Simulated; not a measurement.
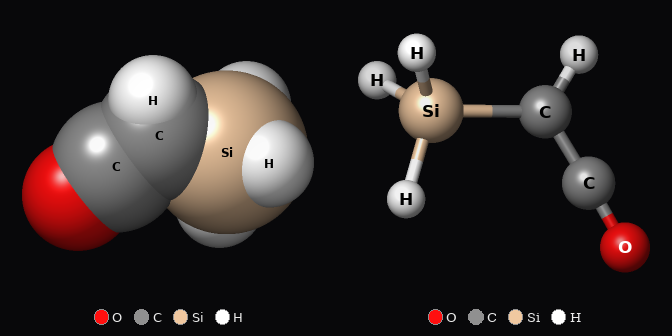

Simulated data, not a measurement (program: the program).

The same structure drawn twice, from different directions.

Question: What is the molecular formula?

Answer: C2H4OSi, 8 atoms: 2 carbon, 4 hydrogen, 1 oxygen and 1 silicon.

Question: How many atoms are distinct by symmetry?

Answer: 7: 1 O, 1 C, 1 C, 1 Si, 1 H, 2 H, 1 H.

Question: How many bonds of each kind are drawn?

Answer: 3 Si–H, 1 C–O, 1 C–H, 1 C–C, 1 C–Si. Sticks follow a distance rule.

Question: Which point group does it belong to?

Answer: Cs.

Cost: a run of the PBE0-D4/def2-TZVP calculation behind this (8 atoms in its input) took 36 s of wall time on 2 threads of Intel Xeon Platinum 8259CL. The host was shared, and the program was a development build.
